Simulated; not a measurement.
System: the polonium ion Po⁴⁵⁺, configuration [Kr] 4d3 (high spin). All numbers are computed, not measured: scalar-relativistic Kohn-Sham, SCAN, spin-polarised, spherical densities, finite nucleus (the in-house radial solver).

```
Z 84
configuration [Kr] 4d3
relativity scalar-relativistic
functional scan,scan
spin polarised
nucleus finite rms 5.5628 fm
c 137.035999084
```

Wanted: the radial spin density.

The curve integrates to 3 unpaired electrons, held by 4d (+3). Its largest value, 11.4 electrons/bohr, lies near r = 0.34 bohr. Regions of the opposite sign are negligible.

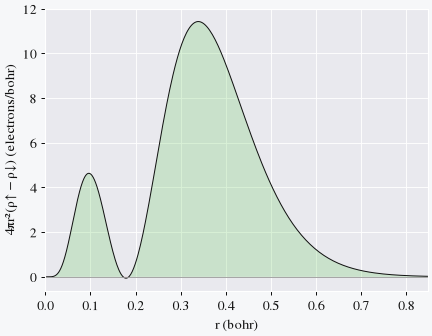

The run behind this took 0.13 s of wall time on one thread (processor not recorded).
